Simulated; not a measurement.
**Ti$_{5}$Zn$_{2}$Cu$_{13}$: density-of-states calculation (part 1 of 2)**

- system: Ti$_{5}$Zn$_{2}$Cu$_{13}$ (P1, 20 atoms in the cell)
- method: DFT PBE, scalar-relativistic, plane waves, PAW, no spin polarisation

The structure was built on a prototype by a generator; it need not be a known phase. It belongs to a series of runs on one base structure; here: elements placed on the fcc lattice at random, relaxed. Figures and captions count atoms from 1; the log counts them from 0 in places.

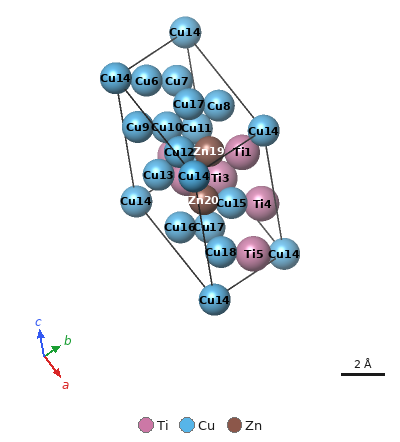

Fig. 1: The structure as given in the input (spheres-only view of the cell of the calculation, seen slightly off an axis; atoms are numbered from 1 in the order of the input).

**Key numbers**

```tsv
quantity	value
outcome	converged
space group (tolerance 0.01 Å)	P1 (1)
electrons treated	331
free energy	−105264.1598 eV
Fermi energy	15.219 eV
gap on the k-point mesh	none (metallic)
pressure	−0.01 GPa
largest force (length of the vector)	0.028 eV/Å
hardware	4 threads of Intel Xeon (Sapphire Rapids), 32 GiB of memory available, shared host
wall time	3.6 min (CPU time 14 min)
peak memory	4.1 GiB
```

**Input**
```yaml
crystal:
  lattice:
    - [-5.554808, 3.762608, 1.893079]
    - [5.629703, 3.873538, -1.892445]
    - [-1.896993, -3.837211, -5.665221]
  atoms:
    - { symbol: Ti, position: [0.7114912199, 0.909144434, 0.6218154658] }
    - { symbol: Ti, position: [0.3382558146, 0.4406034471, 0.2889125593] }
    - { symbol: Ti, position: [0.4001209734, 0.813296537, 0.1992174911] }
    - { symbol: Ti, position: [0.843110852, 0.9443250889, 0.2985535647] }
    - { symbol: Ti, position: [0.9619141109, 0.6352555183, 0.100118685] }
    - { symbol: Cu, position: [0.0585751131, 0.3495083644, 0.8925853552] }
    - { symbol: Cu, position: [0.0989875551, 0.7105057779, 0.7889061704] }
    - { symbol: Cu, position: [0.5447614001, 0.8407188786, 0.893700329] }
    - { symbol: Cu, position: [0.1579225429, 0.0557546485, 0.7040691718] }
    - { symbol: Cu, position: [0.1966301193, 0.4056025042, 0.6014732257] }
    - { symbol: Cu, position: [0.2450014563, 0.7473311082, 0.5044783236] }
    - { symbol: Cu, position: [0.5943490948, 0.1948850527, 0.7975181928] }
    - { symbol: Cu, position: [0.3031340192, 0.1057515596, 0.4134405993] }
    - { symbol: Cu, position: [0.0135486947, 0.9918360471, 0.008367536] }
    - { symbol: Cu, position: [0.7955871546, 0.5957939929, 0.3949456685] }
    - { symbol: Cu, position: [0.456756221, 0.1509293489, 0.0919845292] }
    - { symbol: Cu, position: [0.4991495157, 0.4935669028, 0.9983041671] }
    - { symbol: Cu, position: [0.8861375385, 0.279590376, 0.1865866532] }
    - { symbol: Zn, position: [0.6366312599, 0.5441167187, 0.7054715945] }
    - { symbol: Zn, position: [0.756705152, 0.2717466723, 0.5096640826] }
basis:
  ecutwfc: 420
kpoints:
  mp_grid: { grid: [6, 6, 6] }
hamiltonian:
  xc: pbe
scf:
  occupations: { method: gaussian, width: 0.1 }
  n_extra_bands: 10
output:
  forces: true
  stress: true
  eigenvalues: true
  populations: true
  dos:
    method: { smearing: { sigma: 0.1, scheme: gaussian } }
    projected: true
    de: 0.02
  write_density: true
  write_potential: true
  elf: true
  volumetric_format: npy
```

Run as:
```bash
dft run input.yaml --threads 4 --pin off --max-ram 9216MiB --backend cpu --events-out ev --progress --plain --runs-dir out
```

**Output**
```
scf.n_extra_bands = 10 over 166 filled bands (N_el = 331.0): the run solves 176 bands
Engine: dft, x86_64-unknown-linux-gnu
Pseudopotentials: kind: paw
Pseudopotential: Ti, paw, valence charge 12, recommended cutoff 420 eV (normal), Ti.paw
Pseudopotential: Cu, paw, valence charge 19, recommended cutoff 420 eV (normal), Cu.paw
Pseudopotential: Zn, paw, valence charge 12, recommended cutoff 420 eV (normal), Zn.paw
Functional definition: PBE
  parameter kappa = 0.804
  parameter beta = 0.06672455060314922
  exchange = pbe_x(kappa = kappa, mu = beta*pi^2/3)
  correlation = pbe_c(beta = beta)
Crystal: 20 atoms, lattice volume = 268.760 Å³
Basis set: ecut = 420 eV, 5237 PW (Γ), exchange–correlation on 96×96×96 points (8 copies of the dense FFT grid, shifted against one another)
Bands: 176, of which v1, the nominal top of the filled ones, is band 166 counted from 1 (165 counted from 0)
Symmetry: 1 space group operations
Space group: P1 (ITA 1), of the structure as read, at distance tolerance 6.5e-5 Å
k-points: 112 of 216 (time reversal used)
Non-local potential: Ti, projectors of the file, l = 0: 3, l = 1: 2, l = 2: 3, l = 3: 1
Non-local potential: Cu, projectors of the file, l = 0: 3, l = 1: 2, l = 2: 3, l = 3: 1
Non-local potential: Zn, projectors of the file, l = 0: 2, l = 1: 2, l = 2: 3, l = 3: 1
PAW form: soft (Blöchl's): semilocal exchange-correlation on the pseudo side does not see the compensation charge
PAW one-centre angular grid: Ti, 590 points (default); XC on 64 Gauss nodes
PAW one-centre angular grid: Cu, 590 points (default); XC on 64 Gauss nodes
PAW one-centre angular grid: Zn, 590 points (default); XC on 64 Gauss nodes
Initial density: superposition of atomic densities (neutral atoms: chi_scale 0, normalization atom), corrected by the library's trained network
Initial wavefunctions: pseudopotential atomic-orbital guess
Functional: x = pbe(κ = 0.804, μ = 0.2195149727645171), c = pbe(β = 0.06672455060314922)
SCF iter   1: F=—  HF=-105264.167893 eV  |F-HF|=—  |Δ(HF+E_count)|=         —  Δρ=5.61e-3  dr2=1.03e-1  ethr=1.77e-3  ⟨swp⟩=4.3  Hψ=59731  notcnv=0
preconditioner: auto → Kerker (q_TF=auto, 2.825 Å⁻¹)  [metal: Δε(μ)=0.002 eV  Ē_g=4.282 eV  σ=0.100 eV  W_gap=0.01  n_scr=98 (ndim 8)  ℏωp=31.0 eV  f_vac=0.000  D(μ)=15.45/eV (n_scr^D=156)]
SCF iter   2: F=—  HF=-105264.162833 eV  |F-HF|=—  |Δ(HF+E_count)|=   5.06e-3  Δρ=2.54e-3  dr2=2.12e-2  ethr=3.12e-5  ⟨swp⟩=2.2  Hψ=37088  notcnv=0
SCF iter   3: F=—  HF=-105264.161094 eV  |F-HF|=—  |Δ(HF+E_count)|=   1.74e-3  Δρ=1.53e-3  dr2=6.15e-3  ethr=6.40e-6  ⟨swp⟩=2.0  Hψ=30696  notcnv=0
SCF iter   4: F=—  HF=-105264.160220 eV  |F-HF|=—  |Δ(HF+E_count)|=   8.74e-4  Δρ=5.65e-4  dr2=1.04e-3  ethr=1.86e-6  ⟨swp⟩=2.0  Hψ=29793  notcnv=0
SCF iter   5: F=—  HF=-105264.160057 eV  |F-HF|=—  |Δ(HF+E_count)|=   1.63e-4  Δρ=1.74e-4  dr2=1.25e-4  ethr=3.15e-7  ⟨swp⟩=2.0  Hψ=30018  notcnv=0
SCF iter   6: F=—  HF=-105264.160047 eV  |F-HF|=—  |Δ(HF+E_count)|=   1.05e-5  Δρ=1.44e-4  dr2=4.48e-5  ethr=3.77e-8  ⟨swp⟩=2.0  Hψ=37092  notcnv=0
SCF iter   7: F=—  HF=-105264.159800 eV  |F-HF|=—  |Δ(HF+E_count)|=   2.47e-4  Δρ=3.99e-5  dr2=3.89e-6  ethr=1.35e-8  ⟨swp⟩=2.0  Hψ=37001  notcnv=0
SCF iter   8: F=—  HF=-105264.159800 eV  |F-HF|=—  |Δ(HF+E_count)|=   9.93e-8  Δρ=2.01e-5  dr2=1.25e-6  ethr=1.18e-9  ⟨swp⟩=2.0  Hψ=29962  notcnv=0
SCF iter   9: F=—  HF=-105264.159800 eV  |F-HF|=—  |Δ(HF+E_count)|=   1.31e-7  Δρ=1.06e-5  dr2=2.77e-7  ethr=3.77e-10  ⟨swp⟩=2.0  Hψ=28935  notcnv=0
SCF iter  10: F=-105264.159800 eV  HF=-105264.159800 eV  |F-HF|=6.27e-8  |Δ(HF+E_count)|=   3.92e-8  Δρ=5.06e-6  dr2=5.07e-8  ethr=3.02e-11  ⟨swp⟩=10.1  Hψ=138287  notcnv=0
SCF 1 converged in 10 iterations: F = -105264.159800 eV  dr2 = 5.07e-8
  greatest PAW one-centre occupation: 1.000 electrons in one spin orbital (limit 2), on the Cu atom at site 6 (counted from 0), in its partial waves of l = 0
```

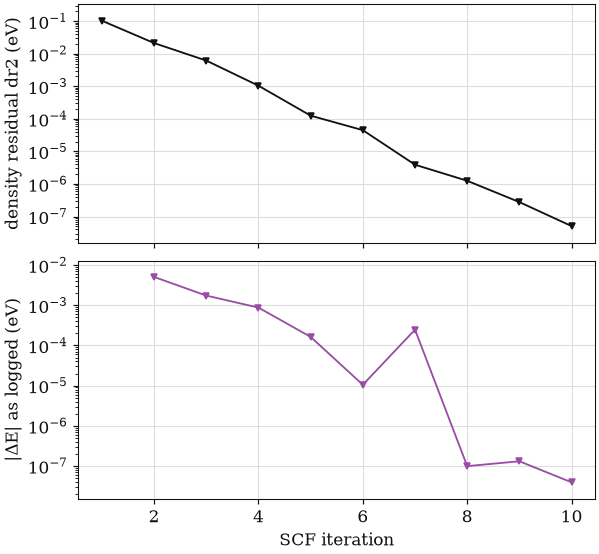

Fig. 2: Convergence of the self-consistent field: density residual dr2 and size of the energy change against the SCF iteration. The residual falls at every step.

```
SCF converged after 10 iterations
Free energy (F): -105264.159800 eV
Harris-Foulkes:  -105264.159800 eV  (|F-HF|=6.27e-8)
Internal energy: -105264.080510 eV  (E = F + TS)
E sigma→0 (E₀):  -105264.120155 eV
Entropy (-TS):   -0.079290 eV (-3.964 meV/atom)
Fermi energy:    15.219108 eV
--- Per-component energies (eV) ---
  E_band       = -5600.220410
  E_kinetic    = 5522.908395
  E_local      = -65172.799285  (includes V_loc(G=0)·N_el)
  E_nonlocal   = 6296.218806
  E_hartree    = 28719.233353
  E_xc         = -1931.018129
  E_vxc        = -2222.631404  (∫ρ·V_xc dr)
  E_paw        = -30477.755608  (= ΣΔE_a)
  E_vpaw       = -7462.369083  (= ΣTr[D̂ρ^β])
  E_aug_tail   = 0.003434  (compensation charges beyond the density's cutoff)
  E_ewald      = -48220.871476
  E_smearing   = -0.079290  (= −TS)
  E_closure    = 0.000000  (closes the sum)
  Σ components = -105264.159800   (vs F -105264.159800, Δ=0.00e0)
--- Forces (eV/Å), atoms counted from 1 ---
  atom   1  Ti     0.00306731    -0.00201962     0.02261218
  atom   2  Ti     0.00891918     0.01132699    -0.00399502
  atom   3  Ti    -0.02055627     0.01522082     0.01208098
  atom   4  Ti    -0.00136059    -0.00961621    -0.01208637
  atom   5  Ti     0.01399550    -0.00614288    -0.00091382
  atom   6  Cu    -0.00156864    -0.00302730    -0.00431905
  atom   7  Cu     0.00341652     0.00542419    -0.01200589
  atom   8  Cu     0.01347811     0.00573967    -0.01325081
  atom   9  Cu    -0.00299891     0.00423307    -0.00028286
  atom  10  Cu    -0.00507540    -0.01670302    -0.01025323
  atom  11  Cu    -0.00377158     0.00406067    -0.00120239
  atom  12  Cu     0.00612927    -0.00690358    -0.00711324
  atom  13  Cu     0.01084851     0.00068204    -0.00374553
  atom  14  Cu    -0.00371317    -0.00393380     0.00390822
  atom  15  Cu    -0.00182104    -0.00019266    -0.00210498
  atom  16  Cu     0.00607555     0.00306715     0.00521753
  atom  17  Cu    -0.00262386    -0.01095127     0.01958438
  atom  18  Cu     0.00293466    -0.00599668     0.00127650
  atom  19  Zn    -0.01759983     0.00088210    -0.00306280
  atom  20  Zn    -0.00777425     0.01487224     0.00962481
  max |Σ_I F_I| component: 3.14e-5 eV/Å
--- Stress (GPa, compression-positive) ---
        0.000711      -0.009725       0.070056
       -0.009725      -0.074786       0.018436
        0.070056       0.018436       0.029544
  P = ⅓ Tr σ = -0.0148 GPa (-0.148 kbar)
--- Band table (eV; the first three rows and the last of 112) ---
  k-point 0: bands = ["-97.8326", "-97.8134", "-97.7375", "-97.7314", "-97.6929", "-97.6831", "-97.6747", "-97.6499", "-97.6188", "-97.5795", "-97.5225", "-97.5155", "-97.4973", "-55.2384", "-55.2291", "-55.2177", "-55.1746", "-55.1574", "-55.1494", "-55.1265", "-55.1245", "-55.1145", "-55.1021", "-55.0931", "-55.0914", "-55.0878", "-55.0782", "-55.0530", "-55.0516", "-55.0389", "-55.0335", "-55.0321", "-55.0215", "-55.0103", "-55.0062", "-55.0043", "-54.9981", "-54.9866", "-54.9821", "-54.9640",
      "-54.9364", "-54.9296", "-54.9264", "-54.9231", "-54.9178", "-54.8957", "-54.8896", "-54.8804", "-54.8566", "-54.8458", "-54.8379", "-54.8075", "-41.7838", "-41.7227", "-41.6487", "-41.5962", "-41.2331", "-18.1277", "-18.1194", "-18.1062", "-18.0846", "-18.0701", "-18.0499", "-18.0401", "-17.9969", "-17.8933", "-17.8855", "-17.8136", "-17.7371", "-17.6060", "-17.5297", "-17.2381", "6.3502", "7.7188", "7.7782", "7.8339", "7.8801", "7.9415", "8.0344", "8.0582",
      "8.1187", "8.1589", "8.1686", "9.5523", "9.7119", "10.0426", "10.1150", "10.1912", "10.2544", "10.4070", "10.4821", "10.6059", "10.7433", "10.8893", "10.9415", "11.0488", "11.1388", "11.2032", "11.2739", "11.3325", "11.3516", "11.3964", "11.4067", "11.4507", "11.5005", "11.5350", "11.5927", "11.6009", "11.6183", "11.6694", "11.7261", "11.7777", "11.8275", "11.8443", "11.8563", "11.9107", "11.9400", "11.9555", "11.9917", "12.0194",
      "12.0588", "12.0821", "12.0873", "12.0987", "12.1337", "12.1919", "12.2166", "12.2323", "12.2610", "12.3262", "12.3669", "12.3758", "12.3844", "12.4452", "12.4870", "12.5016", "12.5273", "12.5501", "12.5916", "12.6023", "12.6246", "12.6427", "12.6962", "12.7475", "12.7838", "12.7936", "12.8448", "12.8883", "12.9399", "12.9996", "13.0643", "13.0823", "13.2086", "13.2743", "13.3341", "13.3423", "13.4264", "13.5101", "13.6669", "13.8334",
      "14.3106", "14.5760", "14.6924", "15.0194", "15.0775", "15.2302", "15.3641", "15.5870", "15.8043", "15.8717", "15.9748", "16.1619", "16.2671", "16.4621", "16.5171", "16.6055"]
```
